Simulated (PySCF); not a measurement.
Input file:

```
{"job": {"kind": "uv", "xc": "PBE0", "basis": "def2-SVPD", "ip": true, "nstates": 10}, "charge": 0, "multiplicity": 1}
In     0.251885    -0.203804     0.167467
C     -0.342907    -0.668582     2.176096
H     -0.338000    -1.756067     2.338219
H     -1.354339    -0.278510     2.352537
H      0.352509    -0.207862     2.892846
C      1.919998    -0.553521    -1.137196
H      1.708630    -0.110359    -2.119767
H      2.095931    -1.632582    -1.254592
H      2.829910    -0.096866    -0.721377
B     -1.459436     1.117468    -0.950559
H     -2.478958     1.415808    -0.364991
H     -1.300149     1.478980    -2.097357
H     -1.414056    -0.167186    -0.966019
H     -0.490457     1.619273    -0.272086
```

Run with:

```sh
OMP_NUM_THREADS=1 python probes_run.py task.json out
```

Geometry: PBE0-D3(BJ)/def2-SVP; core potentials replace the inner electrons of In.

Level of theory: PBE0/def2-SVPD, SCF density, gas phase, scalar-relativistic core potentials on the heavy atoms (PySCF 2.14.0).

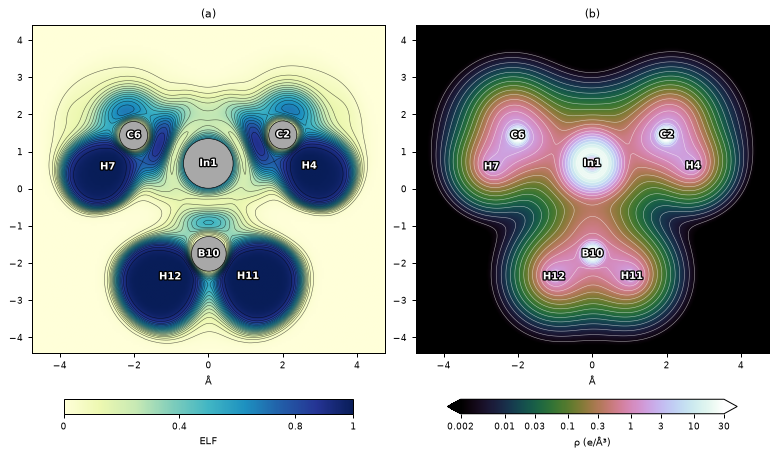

C2H10BIn. (a) electron localisation function; (b) electron density on the plane of atoms In1, B10 and H12. Grey discs cover the atomic cores in the ELF map.

Read the bonding off the picture.

Answer. The plane passes through In, C, H and B nuclei. C–In (2.15 Å): the density is about 0.66 e/Å³ at the midpoint; the ELF peaks at about 0.90 in the valence shell of C, 0.7 Å from its nucleus, and drops to about 0.20 between the two atoms. In–B (2.43 Å): ρ is about 0.36 e/Å³ halfway; the ELF is about 0.20 at the midpoint. C–H (1.10 Å): ρ is about 1.9 e/Å³ halfway; the ELF climbs to about 1 towards the hydrogen, as it does in any bond to H (a covalent bond by its length). B–H (1.21 Å): ρ is about 1.1 e/Å³ halfway; the ELF climbs to about 1 towards the hydrogen (an ordinary covalent bond to hydrogen).

The TDDFT PBE0/def2-SVPD run behind this (14 atoms in its input) took 2.8 min of wall time on one thread of AMD EPYC, with a peak memory of 0.85 GiB. The host was shared with other jobs, which can slow a run.
